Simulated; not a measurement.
# AsGaH7N: the cost of one run

Program: an electronic-structure code. Level of theory: RKS PBE-D4/def2-SVP. These are calculated values, not measurements.

## Step 1: The starting structure

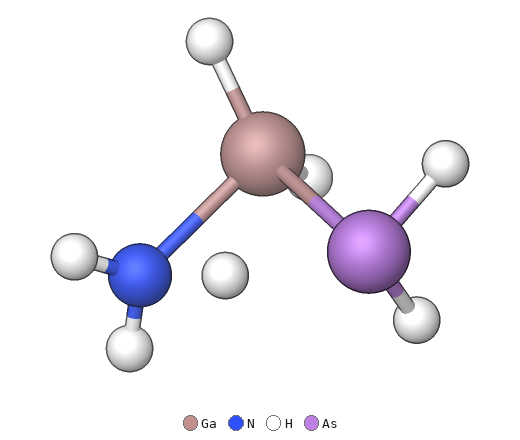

The starting structure, seen from a free direction (gallium pink, nitrogen blue, hydrogen white, arsenic purple).

As a file:

```xyz
10

Ga   -0.2225   -1.0121    0.5137
N     1.3275    0.6168    0.6799
H     0.3497   -2.2771   -0.2310
H    -0.7688   -1.2661    1.9709
H     0.2665    0.9779   -0.0529
As   -1.3976    0.9485   -1.1303
H     1.4023    1.2261    1.4884
H     2.1758    0.7068    0.1287
H    -0.6743    0.2114   -2.2357
H    -2.4586   -0.1323   -1.1317
```

## Step 2: Pulling towards end A

Springs on the bonds that form and break draw the guess towards this end; the thresholds are loose.

input.yaml

```yaml
crystal:
  periodic: [false, false, false]
  atoms:
    - { symbol: Ga, position_ang: [-0.2225, -1.0121, 0.5137] }
    - { symbol: "N", position_ang: [1.3275, 0.6168, 0.6799] }
    - { symbol: H, position_ang: [0.3497, -2.2771, -0.231] }
    - { symbol: H, position_ang: [-0.7688, -1.2661, 1.9709] }
    - { symbol: H, position_ang: [0.2665, 0.9779, -0.0529] }
    - { symbol: As, position_ang: [-1.3976, 0.9485, -1.1303] }
    - { symbol: H, position_ang: [1.4023, 1.2261, 1.4884] }
    - { symbol: H, position_ang: [2.1758, 0.7068, 0.1287] }
    - { symbol: H, position_ang: [-0.6743, 0.2114, -2.2357] }
    - { symbol: H, position_ang: [-2.4586, -0.1323, -1.1317] }
basis:
  gaussian: { orbitals: def2-SVP }
hamiltonian:
  xc: pbe
  dispersion: d4
relax:
  f_tol: 0.15
  max_steps: 25
  restrain:
    - { distance: [0, 5], at: 3.71, k: 30.0 }
    - { distance: [4, 1], at: 2.32, k: 30.0 }
    - { distance: [0, 1], at: 1.93, k: 30.0 }
    - { distance: [4, 5], at: 1.5, k: 30.0 }
```

Command:

```bash
$ dft run input.yaml --threads 2 --pin off --max-ram 3072MiB --backend cpu --events-out ev --progress --plain --runs-dir out
```

**Question.** How long does this run take on 2 threads of Arm Neoverse V1, shared host, and how much memory does it need?

About 22 s, with a peak of 0.16 GiB.
